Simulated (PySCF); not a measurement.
# C6H10ClNSi: what the fields show

```xyz
19

C    -1.6758   -1.5985    0.6630
N    -1.5930   -0.3488    0.7214
C    -0.6110    0.4057    0.0039
C    -1.2810    1.6945   -0.4740
C     0.0311   -0.3264   -1.1475
C     1.2863   -0.7194   -1.0132
Cl    2.1259   -1.6036   -2.2521
C     2.0565   -0.4043    0.2278
Si    0.8633    0.7028    1.2269
H    -2.4315   -2.0815    1.2661
H    -1.0450   -2.2491    0.0509
H    -1.7567    2.1900    0.3676
H    -2.0455    1.4680   -1.2158
H    -0.5490    2.3633   -0.9196
H    -0.5639   -0.5362   -2.0234
H     2.9981    0.0809   -0.0295
H     2.3180   -1.3280    0.7468
H     1.2773    2.1066    1.2270
H     0.5861    0.1930    2.5663
```

Geometry: GFN2-xTB.

Computed with PBE0/pcSseg-1, SCF density, gas phase, non-relativistic in PySCF.

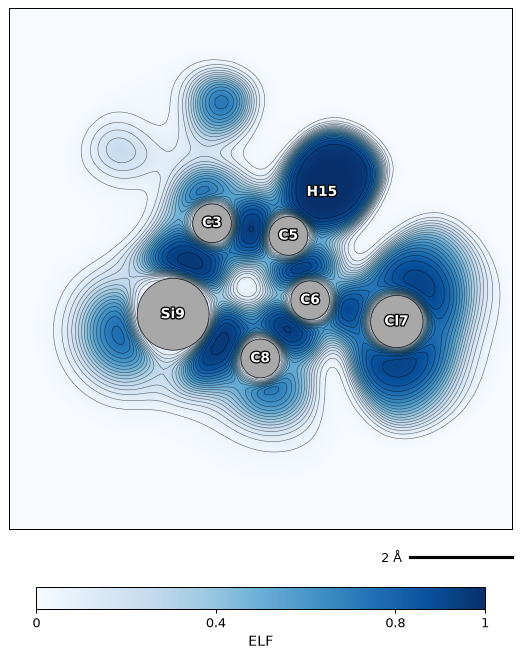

Figure 1. Electron localisation function on the plane of atoms C6, C5 and H15. Grey discs cover the atomic cores.

Describe what can be read from this map.

Answer. Atoms in the plane: C, Cl, Si and H.
C–C (1.32 Å): the ELF peaks at about 0.95 between the atoms: a multiple bond.
C–Cl (1.74 Å): the ELF peaks at about 0.90 between the atoms: localised, covalent bonding.
C–Si (1.91 Å): the ELF peaks at about 0.95 between the atoms, as expected for localised, covalent bonding.
C–H (1.08 Å): the ELF climbs to about 1 towards the hydrogen, as it does in any bond to H; an ordinary covalent bond to hydrogen.
C–C (1.49 Å): the ELF peaks at about 0.95 between the atoms, as expected for a shared electron pair.
The ELF also peaks beside Cl7, away from the bonds: lone-pair regions.

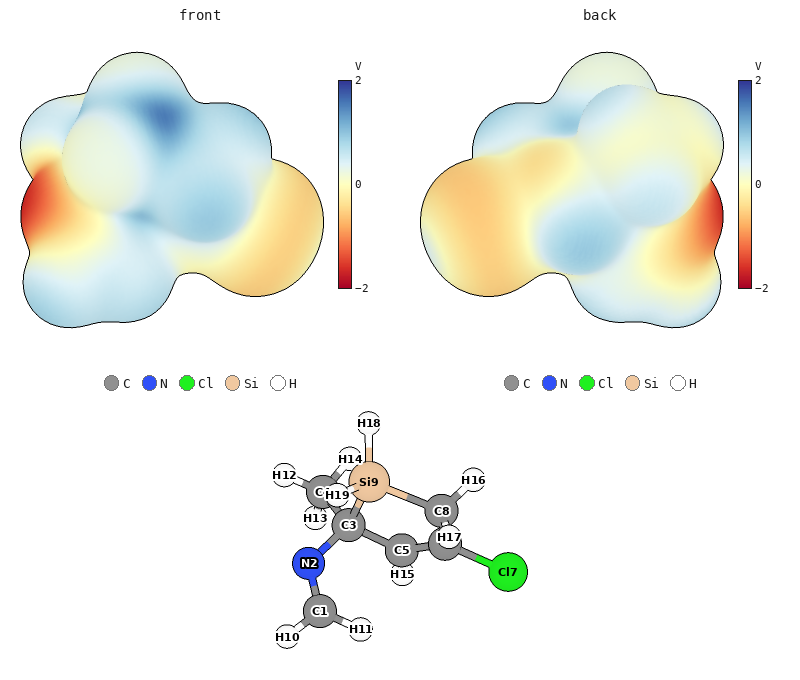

Figure 2. The molecular electrostatic potential painted on the density surface at 0.002 e/bohr³, seen from the front and from behind; the colour scale runs from red (negative) to blue (positive). The bare structure is drawn below in the same view.

Which sites attract a positive test charge, and which a negative one?

Answer. A positive charge is drawn to the negative regions and a negative charge to the positive ones. The most negative region (about −1.6 V) lies over N2, the most positive (about +1.4 V) over Si9. Cl7 shows a σ-hole: about +0.3 V at the tip opposite its bond, against about −0.5 V on its flanks. N2 is a likely acceptor of a hydrogen bond.

Cost: the PBE0/pcSseg-1 NMR shielding run behind this (19 atoms in its input) took 62 s of wall time on one thread of Arm Neoverse V1, with a peak memory of 1.1 GiB. The host was shared, so the time is rough.
